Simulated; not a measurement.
# Band gap of SnO2 (1T monolayer) from density functionals to GW

Wanted: a ladder of band gaps for SnO2 (1T monolayer), from density functionals to G0W0.

Main program and level: unnamed code; density functionals, hybrids and G0W0, plane waves, PAW.

**1. The starting structure**

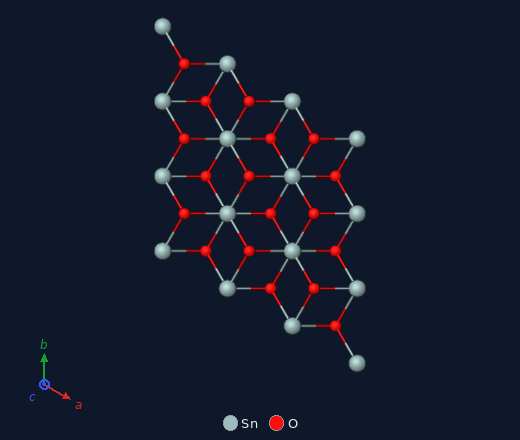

The starting structure, seen from above (tin teal, oxygen red). 3×3×1 cells are drawn. Some periodic images of atoms are drawn too.

The cell holds 3 atoms: 1 Sn and 2 O. Cell: a = 3.191 Å, b = 3.191 Å, c = 27.200 Å, α = 90.0°, β = 90.0°, γ = 120.0°. Vacuum lies along c.

The structure was relaxed with PBEsol. The runs that relaxed it are not among those shown. The Coulomb interaction is cut off across the vacuum.

The logs state that the PAW files were generated under PBE.

**2. PBEsol on the 9×9×1 mesh**

Levels along a band path and on the mesh show where this functional puts the band edges.

This step: DFT, PBEsol, plane waves, PAW; PAW set soft_1.

Contents of input.yaml:

```yaml
crystal:
  lattice:
    - [3.1913106965, 0.0, 0.0]
    - [-1.5956553482, 2.7637561345, 0.0]
    - [0.0, 0.0, 27.2]
  atoms:
    - { symbol: Sn, position: [0.0, 0.0, 0.5] }
    - { symbol: O, position: [0.3333333333, 0.6666666667, 0.5369635201] }
    - { symbol: O, position: [0.6666666667, 0.3333333333, 0.4630364799] }
  periodic: [true, true, false]
kpoints:
  mp_grid: { grid: [9, 9, 1] }
  band_path:
    path:
      - [0, 0, 0]
      - [0.5, 0, 0]
      - [0.3333333333333, 0.3333333333333, 0]
      - [0, 0, 0]
    npoints: 10
hamiltonian:
  xc: pbesol
  pseudopotentials: { kind: paw, paw: { folder: soft_1 }, xc_functional: pbe }
scf:
  occupations: { method: fermi_dirac, width: 0.02 }
  n_extra_bands: 5
output:
  eigenvalues: true
  write_density: true
  write_potential: true
  elf: true
  volumetric_format: npy
```

The run is started by

```console
$ dft run input.yaml --threads 4 --pin off --max-ram 17510MiB --backend cpu --events-out ev --progress --plain --runs-dir out
```

Numbers of over 12 decimals in the logs are rounded to 6 here.

The log of the run:

```text
scf.n_extra_bands = 5 over 13 filled bands (N_el = 26.0): the run solves 18 bands
Engine: dft, aarch64-unknown-linux-gnu
Pseudopotentials: kind: paw
Pseudopotential: Sn, paw, valence charge 14, recommended cutoff 420 eV (normal), soft_1/Sn.paw
Pseudopotential: O, paw, valence charge 6, recommended cutoff 420 eV (normal), soft_1/O.paw
Functional definition: PBEsol
  exchange = pbesol_x
  correlation = pbesol_c
Crystal: 3 atoms, lattice volume = 239.904 Å³
Basis set: ecut = 420 eV, 4759 PW (Γ)
Bands: 18, of which v1, the nominal top of the filled ones, is band 13 counted from 1 (12 counted from 0)
Symmetry: 12 space group operations
Space group: P-3m1 (ITA 164), of the structure as read, at distance tolerance 6.2e-5 Å
k-points: 12 of 81
Non-local potential: Sn, projectors of the file, l = 0: 2, l = 1: 2, l = 2: 2, l = 3: 1
Non-local potential: O, projectors of the file, l = 0: 2, l = 1: 2, l = 2: 1
PAW form: soft (Blöchl's): semilocal exchange-correlation on the pseudo side does not see the compensation charge
PAW frozen core: Sn, regenerated for the run's functional, and the local potential with it (the file was generated under x = pbe(κ = 0.804, μ = 0.219515), c = pbe(β = 0.066725))
PAW frozen core: O, regenerated for the run's functional, and the local potential with it (the file was generated under x = pbe(κ = 0.804, μ = 0.219515), c = pbe(β = 0.066725))
PAW one-centre angular grid: Sn, 590 points (default); XC on 64 Gauss nodes
PAW one-centre angular grid: O, 110 points (default); XC on 64 Gauss nodes
Initial density: superposition of atomic densities (neutral atoms: chi_scale 0, normalization atom)
Initial wavefunctions: pseudopotential atomic-orbital guess
Functional: x = pbesol(κ = 0.804, μ = 0.123457), c = pbesol(β = 0.046)
SCF iter   1: F=—  HF=-7073.687965 eV  |F-HF|=—  |Δ(HF+E_count)|=         —  Δρ=5.99e-2  dr2=9.17e0  ethr=3.10e-3  ⟨swp⟩=14.0  Hψ=2028  notcnv=0
preconditioner: auto → none  [insulator: Δε(μ)=4.438 eV  Ē_g=20.005 eV  σ=0.020 eV  W_gap=1.00  n_scr=16 (ndim 8)  ℏωp=12.2 eV  f_vac=0.798  D(μ)=0.00/eV (n_scr^D=0)  ε∞_Penn≈1.4]
SCF iter   2: F=—  HF=-7071.831676 eV  |F-HF|=—  |Δ(HF+E_count)|=    1.86e0  Δρ=4.28e-2  dr2=2.66e0  ethr=3.10e-3  ⟨swp⟩=5.5  Hψ=799  notcnv=0  defer=12
SCF iter   3: F=—  HF=-7071.090460 eV  |F-HF|=—  |Δ(HF+E_count)|=   7.41e-1  Δρ=9.77e-3  dr2=1.06e-1  ethr=3.10e-3  ⟨swp⟩=3.8  Hψ=634  notcnv=0  defer=12
SCF iter   4: F=—  HF=-7071.077599 eV  |F-HF|=—  |Δ(HF+E_count)|=   1.29e-2  Δρ=9.77e-4  dr2=1.71e-3  ethr=4.09e-4  ⟨swp⟩=3.8  Hψ=456  notcnv=0  defer=12
SCF iter   5: F=—  HF=-7071.076776 eV  |F-HF|=—  |Δ(HF+E_count)|=   8.23e-4  Δρ=3.31e-4  dr2=1.08e-4  ethr=6.56e-6  ⟨swp⟩=4.4  Hψ=622  notcnv=0  defer=12
SCF iter   6: F=—  HF=-7071.076775 eV  |F-HF|=—  |Δ(HF+E_count)|=   7.35e-7  Δρ=2.12e-4  dr2=5.83e-5  ethr=4.17e-7  ⟨swp⟩=2.9  Hψ=453  notcnv=0  defer=12
SCF iter   7: F=—  HF=-7071.076749 eV  |F-HF|=—  |Δ(HF+E_count)|=   2.63e-5  Δρ=6.17e-5  dr2=4.63e-6  ethr=2.24e-7  ⟨swp⟩=2.6  Hψ=402  notcnv=0  defer=12
SCF iter   8: F=—  HF=-7071.076747 eV  |F-HF|=—  |Δ(HF+E_count)|=   1.68e-6  Δρ=8.84e-6  dr2=1.33e-7  ethr=1.78e-8  ⟨swp⟩=2.6  Hψ=435  notcnv=0  defer=12
SCF iter   9: F=-7071.076747 eV  HF=-7071.076747 eV  |F-HF|=6.40e-10  |Δ(HF+E_count)|=   4.54e-8  Δρ=8.01e-7  dr2=1.00e-9  ethr=3.85e-10  ⟨swp⟩=16.4  Hψ=1118  notcnv=0
SCF 1 converged in 9 iterations: F = -7071.076747 eV  dr2 = 1.00e-9
[...]
NSCF: frozen V_eff on 31 k-points
WARN: The output density's exchange-correlation potential varies sharply where the density is thin. Do not read a vacuum level from v_tot or v_xc, or from such a field of the output density. On a cell that repeats whose density bears no net charge and no dipole along the vacuum's axis use v_es (v_loc + v_h of the components); under efield.dipole_correction with no amplitude use v_es + v_field, which holds any externa [...]
SCF converged after 9 iterations
Free energy (F): -7071.076747 eV
Harris-Foulkes:  -7071.076747 eV  (|F-HF|=6.40e-10)
Internal energy: -7071.076747 eV  (E = F + TS)
E sigma→0 (E₀):  -7071.076747 eV
Fermi energy:    -6.980464 eV
--- Per-component energies (eV) ---
  E_band       = -505.223082
  E_kinetic    = 506.378021
  E_local      = -42023.279765  (includes V_loc(G=0)·N_el)
  E_nonlocal   = 252.487236
  E_hartree    = 20717.471462
  E_xc         = -265.193915
  E_vxc        = -260.956815  (∫ρ·V_xc dr)
  E_paw        = -4613.332566  (= ΣΔE_a)
  E_vpaw       = -414.795525  (= ΣTr[D̂ρ^β])
  E_aug_tail   = 0.001861  (compensation charges beyond the density's cutoff)
  E_ewald      = 18354.035504
  E_core_change = 0.355415  (= ΣΔE_core)
  E_smearing   = -0.000000  (= −TS)
  E_closure    = 0.000000  (closes the sum)
  Σ components = -7071.076747   (vs F -7071.076747, Δ=0.00e0)
--- Band table (eV; the first three rows and the last of 12) ---
  k-point 0: bands = [... 9 lower, -9.5918, -9.0955, -9.0955, -9.0143, -5.6039, -2.5698, -0.1656 (-0.1815°), -0.1552, ... 1 higher]
  k-point 1: bands = [... 9 lower, -9.9017, -9.4443, -8.9679, -8.7273, -5.0058, -2.1284, 0.0369 (0.0250°), 0.0841, ... 1 higher]
  k-point 2: bands = [... 9 lower, -10.4670, -9.6770, -8.8433, -8.5978, -3.8556, -1.3228, 0.4742 (0.4727°), 0.8343, ... 1 higher]
  k-point 11: bands = [... 9 lower, -12.0165, -11.0427, -8.5486, -8.5486, -1.8729, 1.5980, 2.0405, 2.0405, ... 1 higher]
  ° read free of the cell's end (the report's vacuum.weakly_bound_levels)
```

It took 2.4 s on 4 threads of Arm Neoverse V1, shared host; peak memory 0.56 GiB; 8.4 s of CPU time.

This step gave:

* filled bands: 13
* gap: 2.796 eV
* valence top at: k = (0.233, 0.233, 0.000)
* conduction bottom at: Γ
* least direct gap: 3.397 eV
* cell height: 27.2 Å
* thickness between outer atoms: 2.011 Å
* ionisation potential (top face): 8.399 eV
* electron affinity (top face): 5.604 eV

Over mesh and path the gap is 2.796 eV, from k = (0.233, 0.233, 0.000) to k = Γ. The least direct gap found is 3.397 eV, at k = (0.050, 0.000, 0.000). On the 9×9×1 mesh alone the same run gives 2.803 eV, so that mesh misses an edge of PBEsol: 2.803 − 2.796 = +0.007 eV. The program's warnings for this run: xc potential rough in thin density.

**3. PBEsol+SOC on the 9×9×1 mesh**

This run has two-component orbitals with spin-orbit coupling.

This step: DFT, PBEsol with spin-orbit coupling, plane waves, PAW; PAW set soft_1.

input.yaml, the sections that differ from step 2:

```yaml
hamiltonian:
  xc: pbesol
  pseudopotentials: { kind: paw_fr, paw: { folder: soft_1 }, xc_functional: pbe }
scf:
  occupations: { method: fixed }
  n_extra_bands: 10
magnetization:
  noncollinear: true
  spin_orbit: true
output:
  eigenvalues: true
# crystal, kpoints: as in step 2
```

The log of the run:

```text
[...]
non-collinear run that drives no moment, with spin-orbit: no starting moment large enough to seed its density (crystal.atoms[].spin), no starting occupations that ask for one, no magnetisation constraint and no magnetic field, so the semilocal B_xc is pinned to zero
Crystal: 3 atoms, lattice volume = 239.904 Å³
Basis set: ecut = 420 eV, 4759 PW (Γ)
Bands: 36, of which v1, the nominal top of the filled ones, is band 26 counted from 1 (25 counted from 0)
Symmetry: 12 space group operations + 12 with time reversal
[...]
k-points: 12 of 81
Projection manifold: j_resolved (fully-relativistic pseudo-atomic orbitals)
[...]
SCF iter   1: F=—  HF=-7075.759893 eV  |F-HF|=—  |Δ(HF+E_count)|=         —  Δρ=5.99e-2  dr2=9.17e0  dr2_m=0.00e0 (ungated)  ethr=3.10e-3  |M|=0.00e0 ∫|m|=0.00e0 μB  |m|>n=0.0e0 m-floor=0.0e0 τ_xc=0.0e0  β_m=0.30  ⟨swp⟩=7.2  Hψ=1267  notcnv=0  defer=66
[...]
Magnetization: |M| = 0.0000 μB,  M = (+0.0000, +0.0000, +0.0000) μB
Absolute magnetization: 0.0000 μB (∫|m|)
  site 0: m = (+0.0000, +0.0000, +0.0000) μB, |m| = 0.0000 μB  (R = 0.87 Å)
  site 1: m = (+0.0000, +0.0000, +0.0000) μB, |m| = 0.0000 μB  (R = 0.87 Å)
  site 2: m = (+0.0000, +0.0000, +0.0000) μB, |m| = 0.0000 μB  (R = 0.87 Å)
Free energy (F): -7073.158004 eV
[...]
Internal energy: -7073.158004 eV  (E = F + TS)
E sigma→0 (E₀):  -7073.158004 eV
Fermi energy:    -8.406783 eV
[...]
--- Band table (eV; the first three rows and the last of 12) ---
  k-point 0: bands = [... 22 lower, -9.0848, -9.0848, -9.0145, -9.0145, -5.5997, -5.5997, -2.5961, -2.5961, ... 6 higher]
  k-point 1: bands = [... 22 lower, -8.9667, -8.9667, -8.7271, -8.7271, -5.0022, -5.0022, -2.1544, -2.1544, ... 6 higher]
  k-point 2: bands = [... 22 lower, -8.8425, -8.8425, -8.5978, -8.5978, -3.8522, -3.8522, -1.3502, -1.3502, ... 6 higher]
  k-point 11: bands = [... 22 lower, -8.5539, -8.5539, -8.5428, -8.5428, -1.8681, -1.8681, 1.4887, 1.4887, ... 6 higher]
  ° read free of the cell's end (the report's vacuum.weakly_bound_levels)
[key lines of the parts left out:]
SCF converged after 8 iterations
```

The job ended after 20 s (4 threads; peak memory 0.95 GiB; 75 s of CPU time).

This step gave:

```yaml
filled_bands: 26
gap: 2.800 eV
valence_top_at: k = (0.233, 0.233, 0.000)
conduction_bottom_at: Γ
least_direct_gap: 3.400 eV
cell_height: 27.2 Å
thickness_between_outer_atoms: 2.011 Å
ionisation_potential_top_face: 8.399 eV
electron_affinity_top_face: 5.600 eV
```

Over mesh and path the gap is 2.800 eV, from k = (0.233, 0.233, 0.000) to k = Γ. The least direct gap found is 3.400 eV, at k = (0.050, 0.000, 0.000). On the 9×9×1 mesh alone the same run gives 2.807 eV, so that mesh misses an edge of PBEsol+SOC: 2.807 − 2.800 = +0.007 eV. PBEsol+SOC against PBEsol: 2.800 − 2.796 = +0.004 eV, with the same mesh, set of files (read in its fully relativistic form for the spin-orbit run) and cutoff, and both edges at the same k points.

**4. r2SCAN on the 9×9×1 mesh**

r2SCAN is a meta-GGA: it depends on the kinetic-energy density as well as on the density and its gradient.

This step: DFT, r2SCAN, plane waves, PAW; PAW set soft_1.

Contents of input.yaml:

```yaml
crystal:
  lattice:
    - [3.1913106965, 0.0, 0.0]
    - [-1.5956553482, 2.7637561345, 0.0]
    - [0.0, 0.0, 27.2]
  atoms:
    - { symbol: Sn, position: [0.0, 0.0, 0.5] }
    - { symbol: O, position: [0.3333333333, 0.6666666667, 0.5369635201] }
    - { symbol: O, position: [0.6666666667, 0.3333333333, 0.4630364799] }
  periodic: [true, true, false]
kpoints:
  mp_grid: { grid: [9, 9, 1] }
  band_path:
    path:
      - [0.0, 0.0, 0.0]
      - [0.5, 0.0, 0.0]
      - [0.3333333333, 0.3333333333, 0.0]
      - [0.2333333333, 0.2333333333, 0.0]
      - [0.05, 0.0, 0.0]
    npoints: 1
hamiltonian:
  xc: r2scan
  pseudopotentials: { kind: paw, paw: { folder: soft_1 } }
scf:
  occupations: { method: fixed }
  n_extra_bands: 5
output:
  eigenvalues: true
  write_density: true
  write_potential: true
  elf: true
  volumetric_format: npy
```

The log of the run:

```text
[...]
Crystal: 3 atoms, lattice volume = 239.904 Å³
Basis set: ecut = 500 eV, 6069 PW (Γ), exchange–correlation on 96×96×800 points (64 copies of the dense FFT grid, shifted against one another)
Bands: 18, of which v1, the nominal top of the filled ones, is band 13 counted from 1 (12 counted from 0)
Symmetry: 12 space group operations
[...]
k-points: 12 of 81
[...]
k-point 1: bands = [... 9 lower, -10.2502, -9.7868, -9.3188, -9.1022, -4.7594, -1.6643 (-1.6643°), 0.3028 (0.2344°), 0.3415, ... 1 higher]
  k-point 2: bands = [... 9 lower, -10.8123, -10.0324, -9.1899, -8.9794, -3.5567, -0.8307 (-0.8307°), 0.8542 (0.8405°), 1.0944, ... 1 higher]
  k-point 11: bands = [... 9 lower, -12.3601, -11.3594, -8.9218, -8.9218, -1.4257, 2.2006, 2.7004, 2.7004, ... 1 higher]
  ° read free of the cell's end (the report's vacuum.weakly_bound_levels)
[key lines of the parts left out:]
SCF converged after 9 iterations
Free energy (F): -7175.561714 eV
Fermi energy:    -8.785291 eV
```

It took 4.4 s on 4 threads; peak memory 0.9 GiB.

Numbers from this step:

- gap: 3.409 eV
- valence top at: k = (0.233, 0.233, 0.000)
- conduction bottom at: Γ
- least direct gap: 4.001 eV
- ionisation potential (top face): 8.777 eV
- electron affinity (top face): 5.368 eV

Over mesh and listed points the gap is 3.409 eV, from k = (0.233, 0.233, 0.000) to k = Γ. The least direct gap found is 4.001 eV, at k = (0.050, 0.000, 0.000). On the 9×9×1 mesh alone the same run gives 3.417 eV, so that mesh misses an edge of r2SCAN: 3.417 − 3.409 = +0.008 eV. r2SCAN against PBEsol: 3.409 − 2.796 = +0.613 eV. The runs also differ in plane-wave cutoff (420 eV and 500 eV), so how much of this comes from the functional alone is not known. The program's warnings for this run: xc potential rough in thin density.

**5. HSE06 on the 6×6×1 mesh**

HSE06 mixes in a quarter of exact exchange at short range.

This step: DFT, HSE06, plane waves, PAW; PAW set soft_1.

Changes to input.yaml since step 4:

```diff
@@ -11,3 +11,3 @@
 kpoints:
-  mp_grid: { grid: [9, 9, 1] }
+  mp_grid: { grid: [6, 6, 1] }
   band_path:
@@ -21,3 +21,3 @@
 hamiltonian:
-  xc: r2scan
+  xc: hse06
   pseudopotentials: { kind: paw, paw: { folder: soft_1 } }
@@ -26,2 +26,3 @@
   n_extra_bands: 5
+  convergence: { dr2_threshold: 1.0e-10 }
 output:
```

The log of the run:

```text
[...]
davidson cushion auto → on  (no smearing: the cushion is to keep the highest requested band from converging to the state above it; pin scf.eigensolver.cushion to override)
Crystal: 3 atoms, lattice volume = 239.904 Å³
Basis set: ecut = 420 eV, 4759 PW (Γ)
Bands: 18, of which v1, the nominal top of the filled ones, is band 13 counted from 1 (12 counted from 0)
Symmetry: 12 space group operations
[...]
k-points: 7 of 36
[...]
k-point 0: bands = [... 9 lower, -10.6804, -10.2102, -10.1826, -10.1826, -5.1822, -1.9894, -0.0930, -0.0897, ... 1 higher]
  k-point 1: bands = [... 9 lower, -11.3154, -10.7157, -9.9545, -9.8529, -3.9194, -1.0890, 0.3628, 0.4955, ... 1 higher]
  k-point 2: bands = [... 9 lower, -12.1923, -10.9312, -9.8329, -9.7596, -2.2806, -0.3614, 1.6198, 2.1046, ... 1 higher]
  k-point 6: bands = [... 9 lower, -13.3324, -12.2157, -9.7366, -9.7366, -0.9744, 2.5212, 3.0293, 3.0293, ... 1 higher]
  the weakly bound empty levels are not read free of the cell's end (exact_exchange)
[key lines of the parts left out:]
Free energy (F): -7162.236604 eV
Fermi energy:    -9.627176 eV
```

It took 41 s on 4 threads; peak memory 2.6 GiB; 2.5 min of CPU time.

This step gave:

```yaml
gap: 4.416 eV
valence_top_at: k = (0.233, 0.233, 0.000)
conduction_bottom_at: Γ
least_direct_gap: 4.982 eV
ionisation_potential_top_face: 9.599 eV
electron_affinity_top_face: 5.182 eV
exact_exchange_fraction: 0.25
```

Over mesh and listed points the gap is 4.416 eV, from k = (0.233, 0.233, 0.000) to k = Γ. The least direct gap found is 4.982 eV, at k = (0.050, 0.000, 0.000). On the 6×6×1 mesh alone the same run gives 4.445 eV, so that mesh misses an edge of HSE06: 4.445 − 4.416 = +0.029 eV. HSE06 against PBEsol: 4.416 − 2.796 = +1.620 eV. The runs also differ in mesh (9×9×1 and 6×6×1), so how much of this comes from the functional alone is not known. The program's warnings for this run: xc potential rough in thin density.

**6. PBE0 on the 6×6×1 mesh**

PBE0 mixes in a quarter of exact exchange at all distances.

This step: DFT, PBE0, plane waves, PAW; PAW set soft_1.

Changes to input.yaml since step 5:

```diff
@@ -21,3 +21,3 @@
 hamiltonian:
-  xc: hse06
+  xc: pbe0
   pseudopotentials: { kind: paw, paw: { folder: soft_1 } }
@@ -26,8 +26,3 @@
   n_extra_bands: 5
-  convergence: { dr2_threshold: 1.0e-10 }
 output:
   eigenvalues: true
-  write_density: true
-  write_potential: true
-  elf: true
-  volumetric_format: npy
```

The log of the run:

```text
[...]
Crystal: 3 atoms, lattice volume = 239.904 Å³
Basis set: ecut = 420 eV, 4759 PW (Γ)
Bands: 18, of which v1, the nominal top of the filled ones, is band 13 counted from 1 (12 counted from 0)
Symmetry: 12 space group operations
[...]
k-points: 7 of 36
[...]
SCF iter   4: F=-7158.601798 eV  HF=-7158.602251 eV  |F-HF|=4.52e-4  |Δ(HF+E_count)|=   8.15e-3  Δρ=7.30e-4  dr2=5.93e-4  ethr=4.27e-4  ⟨swp⟩=2.1  Hψ=601  notcnv=0  defer=1
[...]
k-point 0: bands = [... 9 lower, -11.0755, -10.6238, -10.5807, -10.5807, -4.8468, -1.6364, 0.0402, 0.0411, ... 1 higher]
  k-point 1: bands = [... 9 lower, -11.7182, -11.1235, -10.3513, -10.2610, -3.5637, -0.7338, 0.5237, 0.6266, ... 1 higher]
  k-point 2: bands = [... 9 lower, -12.6012, -11.3459, -10.2323, -10.1694, -1.9062, -0.0054, 1.8824, 2.2436, ... 1 higher]
  k-point 6: bands = [... 9 lower, -13.7532, -12.6351, -10.1459, -10.1459, -0.5883, 2.8946, 3.4110, 3.4110, ... 1 higher]
  the weakly bound empty levels are not read free of the cell's end (exact_exchange)
[key lines of the parts left out:]
Free energy (F): -7161.668689 eV
Fermi energy:    -10.035296 eV
```

Elapsed: 40 s, on 4 threads; peak memory 2.6 GiB; 2.4 min of CPU time.

Numbers from this step:

- gap: 5.160 eV
- valence top at: k = (0.233, 0.233, 0.000)
- conduction bottom at: Γ
- least direct gap: 5.724 eV
- ionisation potential (top face): 10.01 eV
- electron affinity (top face): 4.847 eV
- exact-exchange fraction: 0.25

Over mesh and listed points the gap is 5.160 eV, from k = (0.233, 0.233, 0.000) to k = Γ. The least direct gap found is 5.724 eV, at k = (0.050, 0.000, 0.000). On the 6×6×1 mesh alone the same run gives 5.189 eV, so that mesh misses an edge of PBE0: 5.189 − 5.160 = +0.029 eV. PBE0 against HSE06: 5.160 − 4.416 = +0.744 eV, with the same mesh, files and cutoff, and both edges at the same k points.

[end of part 1 of 2]

[Paths, hosts, dates, memory and timing lines, banners, echoed tables and standing remarks are left out of the program output.]

[Logs are printed without paths, hosts, clocks, repeated set-up lines and the standing remarks that a program may print on its own settings, such as how far it seeks lower states.]

[Runs of the session that timed out or met a known fault of the program may be left out.]

[Cells called generated may have been cut or substituted from an entry of the Crystallography Open Database or the Materials Project.]

[Hosts, paths, dates, database ids (printed as entryN), source tags and the programs' standing remarks are cut or masked in the printed files.]
